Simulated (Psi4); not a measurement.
# CH5B− (SMILES [BH2-]C): a chain of runs, part 2 of 2

Psi4 1.11. The steps go on from the part before.

**4. The harmonic vibrations at UHF/STO-3G (density fitting) (run 3)**

File calc.in:

```
memory 1600 MB

molecule geom {
  -1 2
  B
  C 1 1.64213
  H 1 1.172156 2 113.80752
  H 1 1.172195 3 113.81125 2 132.61061
  H 2 1.091786 1 113.84666 3 6.13514
  H 2 1.091778 5 105.06213 1 -125.21743
  H 2 1.094913 6 104.48849 5 109.70139
  symmetry c1
}

set {
  basis STO-3G
  reference uhf
  rotational_symmetry_number 1
}

frequencies('hf')
```

Command:

```sh
$ psi4 -n 1 calc.in calc.out
```

calc.out (excerpt; [...] marks lines left out):

```text
[...]
  Running in c1 symmetry.
[...]
  Nuclear repulsion =   31.286430683675370
[...]
  Multiplicity = 2
[...]
  Nalpha       = 9
  Nbeta        = 8
[...]
    Number of basis functions: 15
[...]
   @DF-UHF iter   1:   -64.44366057489071   -1.98797e+00   1.00867e-02 ADIIS/DIIS
[...]
  -Total Gradient:
     Atom            X                  Y                   Z
    ------   -----------------  -----------------  -----------------
       1        0.000007408533     0.000014563711    -0.000064963031
       2       -0.000004784351     0.000000521206     0.000005836908
       3       -0.000000980771    -0.000018000426     0.000037584863
       4       -0.000000395707    -0.000002407573     0.000023719234
       5       -0.000001374894     0.000000799227    -0.000002376507
       6       -0.000000411279     0.000004690485    -0.000004940360
       7        0.000000538469    -0.000000166630     0.000005138893
[...]
   @DF-UHF iter  12:   -64.46729834696981   -4.40536e-13   9.78241e-09 DIIS
[...]
   @S^2 Observed:                7.573560941E-01
[...]
  @DF-UHF Final Energy:   -64.46729834696981
   => Energetics <=
    Nuclear Repulsion Energy =             31.2864306836753734
    One-Electron Energy =                -153.3180805073294550
    Two-Electron Energy =                  57.5643514766842657
    Total Energy =                        -64.4672983469698124
  UHF NO Occupations:
  HONO-2 :    7  A 1.9990471
  HONO-1 :    8  A 1.9983793
[...]
  ==> Harmonic Vibrational Analysis <==
[...]
  Freq [cm^-1]                239.0516i            866.9192            877.6977
[...]
  Freq [cm^-1]                 981.9181           1103.3936           1282.4214
[...]
  Freq [cm^-1]                1599.9480           1723.4335           1932.1698
[...]
  Freq [cm^-1]                1944.0196           2924.4237           3023.8041
[...]
  Freq [cm^-1]                3438.4030           3586.6687           3619.7852
[...]
  Total E_0, Enthalpy at 0 [K]                                                          -64.40144790 [Eh]
[...]
  Total H, Enthalpy at  298.15 [K]                                                      -64.39746845 [Eh]
[...]
  Total G, Gibbs energy at  298.15 [K]                                                  -64.42481794 [Eh]
[...]
```

Standard output:

```text
Warning: thermodynamics relations excluded imaginary frequencies: ['239.0516i']
```

Run time: 4.5 s. Hardware: 1 thread of AMD EPYC 7B13 (Zen 3), shared host; peak memory 0.21 GiB.

**5. The intrinsic reaction coordinate at UHF/STO-3G (density fitting, full hess every 0, irc direction forward, irc points 4, irc step size 0.3) (run 4)**

File job.in:

```
memory 1600 mb

molecule geom {
  -1 2
  B     -0.349285    -0.885167     0.294959
  C      0.120877     0.658801    -0.007866
  H     -0.101472    -1.250927     1.380665
  H     -0.042623    -1.646080    -0.542305
  H      0.696981     1.111577     0.801513
  H      0.748080     0.763166    -0.895393
  H     -0.708705     1.353451    -0.175463
  symmetry c1
}

set globals {
  basis           STO-3G
  reference       uhf
  opt_type        irc
  irc_points      4
  irc_step_size   0.3
  full_hess_every 0
  geom_maxiter    90
  irc_direction   forward
  g_convergence   gau_loose
}

e_tot = opt('hf')
```

Command:

```sh
$ psi4 job.in job.out -n 1
```

job.out:

```text
Psi4 1.11 release

gradient() will perform analytic gradient computation.

   => Loading Basis Set <=

    Name: STO-3G
    Role: ORBITAL
    Keyword: BASIS

         ---------------------------------------------------------
                                   SCF
                              UHF Reference
                        1 Threads,   1525 MiB Core
         ---------------------------------------------------------

  ==> Geometry <==

    Molecular point group: c1
    Full point group: C1

    Geometry (in Angstrom), charge = -1, multiplicity = 2:

       Center              X                  Y                   Z               Mass
    ------------   -----------------  -----------------  -----------------  -----------------
         B           -0.285182812182    -0.831485449173     0.162104105562    11.009305360000
         C            0.184979187818     0.712482550827    -0.140720894438    12.000000000000
         H           -0.037369812182    -1.197245449173     1.247810105562     1.007825032230
         H            0.021479187818    -1.592398449173    -0.675159894438     1.007825032230
         H            0.761083187818     1.165258550827     0.668658105562     1.007825032230
         H            0.812182187818     0.816847550827    -1.028247894438     1.007825032230
         H           -0.644602812182     1.407132550827    -0.308317894438     1.007825032230

  Running in c1 symmetry.

  Rotational constants: A =      3.21542  B =      0.66303  C =      0.62212 [cm^-1]
  Rotational constants: A =  96395.78813  B =  19877.16662  C =  18650.76823 [MHz]
  Nuclear repulsion =   31.286428040734464

  Charge       = -1
  Multiplicity = 2
  Electrons    = 17
  Nalpha       = 9
  Nbeta        = 8

  ==> Algorithm <==

  SCF Algorithm Type is DF.
  DIIS enabled.
  MOM disabled.
  Fractional occupation disabled.
  Guess Type is SAD.
  Energy threshold   = 1.00e-08
  Density threshold  = 1.00e-08
  Integral threshold = 1.00e-12

  ==> Primary Basis <==

  Basis Set: STO-3G
    Blend: STO-3G
    Number of shells: 11
    Number of basis functions: 15
    Number of Cartesian functions: 15
    Spherical Harmonics?: true
    Max angular momentum: 1

   => Loading Basis Set <=

    Name: (STO-3G AUX)
    Role: JKFIT
    Keyword: DF_BASIS_SCF

  ==> Integral Setup <==

  DFHelper Memory: AOs need 0.001 GiB; user supplied 1.118 GiB.
  SCF_SUBTYPE=INCORE selected. In-core MEM_DF algorithm will be used.
  Using in-core AOs.

  ==> MemDFJK: Density-Fitted J/K Matrices <==

    J tasked:                   Yes
    K tasked:                   Yes
    wK tasked:                   No
    Memory [MiB]:              1144
    Algorithm:                 Core
    Schwarz Cutoff:           1E-12
    Mask sparsity (%):       0.0000
    Fitting Condition:        1E-10

   => Auxiliary Basis Set <=

  Basis Set: (STO-3G AUX)
    Blend: DEF2-UNIVERSAL-JKFIT
    Number of shells: 80
    Number of basis functions: 240
    Number of Cartesian functions: 278
    Spherical Harmonics?: true
    Max angular momentum: 4

  Minimum eigenvalue in the overlap matrix is 2.1848877877E-01.
  Reciprocal condition number of the overlap matrix is 9.2687731056E-02.
    Using symmetric orthogonalization.

  ==> Pre-Iterations <==

  SCF Guess: Superposition of Atomic Densities via on-the-fly atomic UHF (no occupation information).

   -------------------------
    Irrep   Nso     Nmo
   -------------------------
     A         15      15
   -------------------------
    Total      15      15
   -------------------------

  ==> Iterations <==

                           Total Energy        Delta E     RMS |[F,P]|

   @DF-UHF iter SAD:   -62.45568870643134   -6.24557e+01   0.00000e+00
   @DF-UHF iter   1:   -64.44366058214791   -1.98797e+00   1.00867e-02 ADIIS/DIIS
   @DF-UHF iter   2:   -64.46550881220645   -2.18482e-02   2.32477e-03 ADIIS/DIIS
   @DF-UHF iter   3:   -64.46697425209507   -1.46544e-03   8.84628e-04 ADIIS/DIIS
   @DF-UHF iter   4:   -64.46724323732889   -2.68985e-04   3.42303e-04 ADIIS/DIIS
   @DF-UHF iter   5:   -64.46728960633351   -4.63690e-05   1.34843e-04 ADIIS/DIIS
   @DF-UHF iter   6:   -64.46729774123958   -8.13491e-06   3.43578e-05 DIIS
   @DF-UHF iter   7:   -64.46729826365623   -5.22417e-07   1.25468e-05 DIIS
   @DF-UHF iter   8:   -64.46729833849076   -7.48345e-08   4.05982e-06 DIIS
   @DF-UHF iter   9:   -64.46729834636118   -7.87041e-09   1.10133e-06 DIIS
   @DF-UHF iter  10:   -64.46729834693501   -5.73834e-10   1.38537e-07 DIIS
   @DF-UHF iter  11:   -64.46729834694288   -7.87281e-12   3.26879e-08 DIIS
   @DF-UHF iter  12:   -64.46729834694332   -4.40536e-13   9.78237e-09 DIIS
  Energy and wave function converged.

  ==> Post-Iterations <==

   @Spin Contamination Metric:   7.356094014E-03
   @S^2 Expected:                7.500000000E-01
   @S^2 Observed:                7.573560940E-01
   @S   Expected:                5.000000000E-01
   @S   Observed:                5.000000000E-01

    Orbital Energies [Eh]
    ---------------------

    Alpha Occupied:

       1A    -10.709011     2A     -6.900293     3A     -0.624898
       4A     -0.318295     5A     -0.250492     6A     -0.247762
       7A     -0.083828     8A     -0.078498     9A      0.124226

    Alpha Virtual:

      10A      0.941707    11A      0.969576    12A      1.015832
      13A      1.051920    14A      1.159501    15A      1.189913

    Beta Occupied:

       1A    -10.711675     2A     -6.869485     3A     -0.623267
       4A     -0.264929     5A     -0.248375     6A     -0.235689
       7A     -0.076588     8A     -0.070517

    Beta Virtual:

[... 11 lines left out ...]
  @DF-UHF Final Energy:   -64.46729834694332
[... 31 lines left out ...]
 Dipole Y            :         -0.1603942            1.3550523            1.1946581
[... 85 lines left out ...]
   @DF-UHF iter   3:   -64.46697425211183   -1.46544e-03   8.84628e-04 ADIIS/DIIS
[... 5 lines left out ...]
   @DF-UHF iter   9:   -64.46729834637779   -7.87023e-09   1.10133e-06 DIIS
[... 8 lines left out ...]
   @S^2 Expected:                7.500000000E-01
[... 15 lines left out ...]
    Nuclear Repulsion Energy =             31.2864280407344637
[... 28 lines left out ...]
 Dipole Z            :          0.0047039           -0.2438924           -0.2391885
[... 356 lines left out ...]
	                                 ==> Convergence Check <==
[... 119 lines left out ...]
   @DF-UHF iter   1:   -64.46694023951549   -1.12605e-03   1.03231e-03 ADIIS/DIIS
[... 5 lines left out ...]
   @DF-UHF iter   7:   -64.46739340225064   -9.85693e-10   3.39930e-07 DIIS
[... 8 lines left out ...]
   @S^2 Expected:                7.500000000E-01
[... 15 lines left out ...]
    Nuclear Repulsion Energy =             31.2862878020707171
[... 28 lines left out ...]
 Dipole Z            :          0.0786316           -0.3123224           -0.2336908
[... 177 lines left out ...]
   @DF-UHF iter   0:   -64.46740539084256   -6.44674e+01   3.41754e-05
[... 5 lines left out ...]
   @DF-UHF iter   6:   -64.46739354378649   -1.23634e-12   1.83557e-08 DIIS
[... 8 lines left out ...]
   @S   Expected:                5.000000000E-01
[... 15 lines left out ...]
    Two-Electron Energy =                  57.5662859767810531
[... 129 lines left out ...]
	Measures of convergence in internal coordinates in au.
[... 87 lines left out ...]
   @DF-UHF iter   2:   -64.46756187754438   -3.47152e-04   4.70933e-04 ADIIS/DIIS
[... 5 lines left out ...]
   @DF-UHF iter   8:   -64.46766465402339   -4.52900e-11   6.36222e-08 DIIS
[... 8 lines left out ...]
   @S^2 Observed:                7.573222096E-01
[... 15 lines left out ...]
    One-Electron Energy =                -153.3304074093521194
[... 117 lines left out ...]
	                                 ==> Convergence Check <==
[... 88 lines left out ...]
   @DF-UHF iter   1:   -64.46766484796049    1.16646e-05   8.18947e-06 DIIS
[... 5 lines left out ...]
   @DF-UHF iter   7:   -64.46766487434178   -3.69482e-13   8.77396e-09 DIIS
[... 8 lines left out ...]
   @S   Observed:                5.000000000E-01
[... 15 lines left out ...]
    Total Energy =                        -64.4676648743417786
[... 133 lines left out ...]
	   Step    Sphere Step     Total Energy     Delta E     Max Force     RMS Force      Max Disp      RMS Disp
[... 83 lines left out ...]
   @DF-UHF iter   3:   -64.46806514579210   -9.91984e-05   6.91448e-05 DIIS
[... 5 lines left out ...]
   @DF-UHF iter   9:   -64.46806739164897   -1.96110e-12   1.89713e-08 DIIS
[... 8 lines left out ...]
   @S   Expected:                5.000000000E-01
[... 15 lines left out ...]
    Two-Electron Energy =                  57.5801455029099287
[... 118 lines left out ...]
	Measures of convergence in internal coordinates in au.
[... 87 lines left out ...]
   @DF-UHF iter   2:   -64.46806750925813   -6.10108e-09   1.77108e-06 DIIS
[... 5 lines left out ...]
  Energy and wave function converged.
[... 9 lines left out ...]
    Final Occupation by Irrep:
[... 37 lines left out ...]
 Dipole X            :         -0.9166970            1.1169351            0.2002381
[... 111 lines left out ...]
	  Convergence Criteria                              o    2.50e-03 *    1.70e-03 *    1.00e-02 *    6.70e-03 *
[... 82 lines left out ...]
   @DF-UHF iter   4:   -64.46853296284478   -2.16267e-06   1.13915e-05 DIIS
[... 5 lines left out ...]
   @DF-UHF iter  10:   -64.46853301576786   -1.70530e-13   5.68823e-09 DIIS
[... 8 lines left out ...]
   @S   Observed:                5.000000000E-01
[... 41 lines left out ...]
    Total Energy =                        -64.4685330157678607
[... 1 line left out ...]
  UHF NO Occupations:
  HONO-2 :    7  A 1.9990651
  HONO-1 :    8  A 1.9984569
  HONO-0 :    9  A 1.0000000
  LUNO+0 :   10  A 0.0015431
  LUNO+1 :   11  A 0.0009349
  LUNO+2 :   12  A 0.0009270
  LUNO+3 :   13  A 0.0001407

Computation Completed

Properties will be evaluated at   0.000000,   0.000000,   0.000000 [a0]

Properties computed using the SCF density matrix

 Multipole Moments:

 ------------------------------------------------------------------------------------
     Multipole            Electronic (a.u.)      Nuclear  (a.u.)        Total (a.u.)
 ------------------------------------------------------------------------------------

 L = 1.  Multiply by 2.5417464519 to convert [e a0] to [Debye]
 Dipole X            :         -0.9068277            1.1042467            0.1974190
 Dipole Y            :         -0.1059750            1.3021368            1.1961619
 Dipole Z            :          0.3011434           -0.5201872           -0.2190438
 Magnitude           :                                                    1.2319731

 ------------------------------------------------------------------------------------

	total time  =          0 seconds =       0.00 minutes

         ------------------------------------------------------------
                                   SCF GRAD
         ------------------------------------------------------------

  ==> Geometry <==

    Molecular point group: c1
    Full point group: C1

    Geometry (in Angstrom), charge = -1, multiplicity = 2:

       Center              X                  Y                   Z               Mass
    ------------   -----------------  -----------------  -----------------  -----------------
         B           -0.282929902702    -0.821319396988     0.203568518597    11.009305360000
         C            0.184817509685     0.707027807324    -0.157552103561    12.000000000000
         H            0.271608079864    -1.274209492005     1.132332255488     1.007825032230
         H           -0.303677822919    -1.535154386897    -0.727227081353     1.007825032230
         H            0.563495590786     1.252744067599     0.707772617599     1.007825032230
         H            0.979641358499     0.778447504951    -0.907185995718     1.007825032230
         H           -0.620980584624     1.331663571006    -0.553492980723     1.007825032230

  Nuclear repulsion =   31.315395562488469

   => Auxiliary Basis Set <=

  Basis Set: (STO-3G AUX)
    Blend: DEF2-UNIVERSAL-JKFIT
    Number of shells: 80
    Number of basis functions: 240
    Number of Cartesian functions: 278
    Spherical Harmonics?: true
    Max angular momentum: 4

  -Total Gradient:
     Atom            X                  Y                   Z
    ------   -----------------  -----------------  -----------------
       1       -0.000137132937    -0.000094922482    -0.000448043420
       2       -0.000563789988     0.000193486777     0.000484869765
       3       -0.000687524700     0.000143238031     0.000494129940
       4        0.000806484676    -0.000180727344     0.000061610895
       5        0.000527372560    -0.000386870267    -0.000178680530
       6        0.000092177972     0.000186340166    -0.000925802046
       7       -0.000037587584     0.000139455119     0.000511915397

	total time  =          1 seconds =       0.02 minutes

    			-----------------------------------------

    			 OPTKING 3.0: for geometry optimizations

    			        with contributions from

    			-----------------------------------------

	                            ===> Fragment 1 <==

	 Z (Atomic Numbers)          Masses                          Geom
	       5.000000            11.009305         -0.53466003 -1.55206872  0.38468875
	       6.000000            12.000000          0.34925448  1.33608892 -0.29773033
	       1.000000             1.007825          0.51326488 -2.40790697  2.13979785
	       1.000000             1.007825         -0.57386792 -2.90102135 -1.37426001
	       1.000000             1.007825          1.06485234  2.36734319  1.33749641
	       1.000000             1.007825          1.85125387  1.47105259 -1.71433308
	       1.000000             1.007825         -1.17348323  2.51647944 -1.04595015

	 - Coordinate -           - BOHR/RAD -       - ANG/DEG -
	 R(1,2)           =         3.096523           1.638609
	 R(1,3)           =         2.216081           1.172699
	 R(1,4)           =         2.217005           1.173189
[... 17 lines of this table left out ...]
	 D(4,1,2,7)       =         1.436242          82.290631

	        --- Internal Coordinate Step in ANG or DEG, aJ/ANG or AJ/DEG ---
	-------------------------------------------------------------------------------
	           Coordinate      Previous         Force          Change          New
	           ----------      --------        ------          ------        ------
	               R(1,2)       1.63861       -0.00126        0.00000       1.63861
	               R(1,3)       1.17270       -0.00009       -0.00008       1.17262
	               R(1,4)       1.17319       -0.00039       -0.00001       1.17318
[... 17 lines of this table left out ...]
	           D(4,1,2,7)      82.29063       -0.00004        0.01176      82.30239
	-------------------------------------------------------------------------------

	                                 ==> Convergence Check <==

	Measures of convergence in internal coordinates in au.

	Criteria marked as inactive (o), active & met (*), and active & unmet ( ).

	------------------------------------------------------------------------------------------------------------------
	   Step    Sphere Step     Total Energy     Delta E     Max Force     RMS Force      Max Disp      RMS Disp
	------------------------------------------------------------------------------------------------------------------
	  Convergence Criteria                              o    2.50e-03 *    1.70e-03 *    1.00e-02 *    6.70e-03 *
	------------------------------------------------------------------------------------------------------------------
	     4          1          -64.46853302   -4.66e-04 o    7.11e-04 *    1.76e-04 *    1.62e-03 *    5.34e-04 *  ~
	------------------------------------------------------------------------------------------------------------------

Next Geometry in Ang
	Fragment 1 (Ang)

	    B  -0.2829623574  -0.8214137113   0.2032313247
	    C   0.1848628338   0.7070145396  -0.1574468260
	    H   0.2718333466  -1.2737528107   1.1320107791
	    H  -0.3035811829  -1.5353557177  -0.7274749662
	    H   0.5635853117   1.2533400230   0.7076995310
	    H   0.9791516658   0.7774692956  -0.9064837467
	    H  -0.6209153890   1.3318980565  -0.5533208656

    Final optimized geometry and variables:
    Molecular point group: c1
    Full point group: C1

    Geometry (in Angstrom), charge = -1, multiplicity = 2:

    B           -0.282929902702    -0.821319396988     0.203568518597
    C            0.184817509685     0.707027807324    -0.157552103561
    H            0.271608079864    -1.274209492005     1.132332255488
    H           -0.303677822919    -1.535154386897    -0.727227081353
    H            0.563495590786     1.252744067599     0.707772617599
    H            0.979641358499     0.778447504951    -0.907185995718
    H           -0.620980584624     1.331663571006    -0.553492980723

    Psi4 run time: 0:00:06.84

[set-up sections that repeat, and orbital energies of the middle runs, are left out above]
```

The script printed:

```text
Warning: thermodynamics relations excluded imaginary frequencies: ['239.0531i']
Optimizer: Optimization complete!
```

Run time: 8.1 s. Hardware: 1 thread of AMD EPYC 7B13 (Zen 3), shared host; peak memory 0.23 GiB.

Step by step:

```tsv
step	energy from the first frame kept (eV)	largest force (eV/Å)
0	0.0000	0.0035
1	-0.0026	0.0187
2	-0.0026	0.0172
3	-0.0100	0.0339
4	-0.0100	0.0322
5	-0.0209	0.0429
6	-0.0209	0.0415
7	-0.0336	0.0488
```

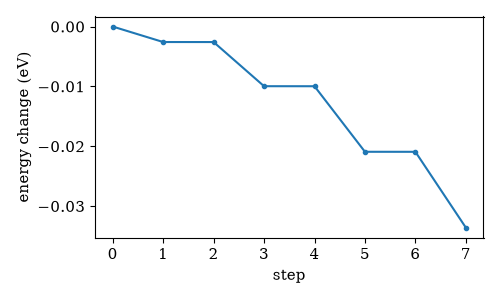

Energy along the run.

**6. What came out**

The summary covers parts 1 to 2.

| quantity | value |
| --- | --- |
| run 1, UHF/STO-3G: total energy | -64.46402 Eh |
| run 1, UHF/STO-3G: HOMO energy (highest over α and β) | 3.10 eV |
| run 1, UHF/STO-3G: LUMO energy (lowest over α and β) | 19.25 eV |
| run 1, UHF/STO-3G: ⟨S²⟩ | 0.758 |
| run 2, UHF/STO-3G: total energy at the end | -64.46730 Eh |
| run 2, UHF/STO-3G: HOMO energy (highest over α and β) | 3.38 eV |
| run 2, UHF/STO-3G: LUMO energy (lowest over α and β) | 19.54 eV |
| run 2, UHF/STO-3G: ⟨S²⟩ | 0.757 |
| run 3, UHF/STO-3G: lowest harmonic wavenumber | 239i cm⁻¹ (imaginary) |
| run 3, UHF/STO-3G: highest harmonic wavenumber | 3620 cm⁻¹ |
| run 4, UHF/STO-3G: total energy at the end | -64.46853 Eh |
| run 4, UHF/STO-3G: HOMO energy (highest over α and β) | 3.33 eV |
| run 4, UHF/STO-3G: LUMO energy (lowest over α and β) | 19.50 eV |

The HOMO (run 1, UHF/STO-3G) lies at positive energy, 3.10 eV: the electron is unbound at this level or held by a compact basis; values depend on the basis. The HOMO (run 2, UHF/STO-3G) lies at positive energy, 3.38 eV: the electron is unbound at this level or held by a compact basis; values depend on the basis. 1 mode is imaginary (lowest 239i cm⁻¹): a first-order saddle point. The HOMO (run 3, UHF/STO-3G) lies at positive energy, 3.38 eV: the electron is unbound at this level or held by a compact basis; values depend on the basis. The HOMO (run 4, UHF/STO-3G) lies at positive energy, 3.33 eV: the electron is unbound at this level or held by a compact basis; values depend on the basis.
